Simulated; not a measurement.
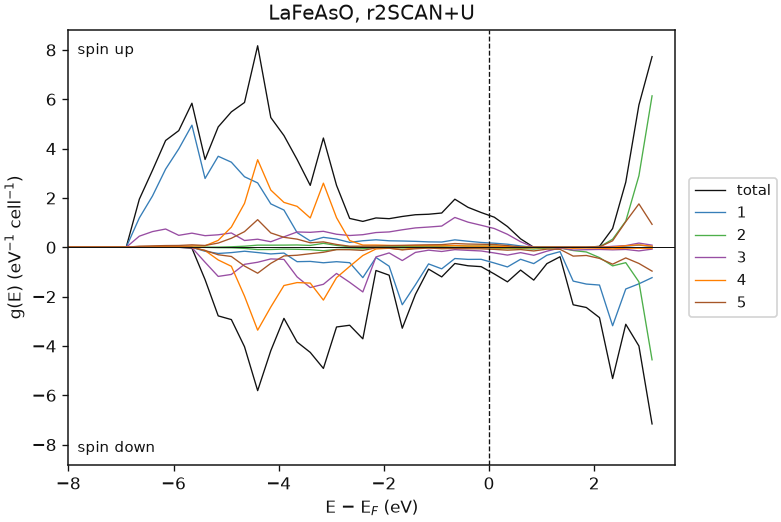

Density of states. Energies are counted from the Fermi level. The partial curves are projected on Löwdin-orthogonalised atomic shells. Spin-down states are drawn negative.

Structure: LaFeAsO, space group P1 (No. 1), 8 atoms in the cell.

Level of theory: DFT with r2SCAN, PAW plane waves, Ueff = 3.47 eV on Fe d, spin-polarised, 5×5×2 k mesh, 500 eV cutoff, Fermi-Dirac smearing of 0.1 eV.

### Assign each number in the legend. The candidates: As 4p, Fe 3d, La 4f, La 5d, O 2p.

1 is Fe 3d; 2 is La 4f; 3 is As 4p; 4 is O 2p; 5 is La 5d.

### What is the density of states at the Fermi level?

It is a metal. The density of states at the Fermi level is about 2.2 per eV and cell (mean within 0.25 eV), or 0.28 per atom.

This magnetic state lies 40 meV an atom above the lowest one found. The cell is at 8 GPa in this functional.

Timing: the run behind this (8 atoms in its input) took 7.2 min (wall time) on one thread (processor not recorded). The program was a development build.
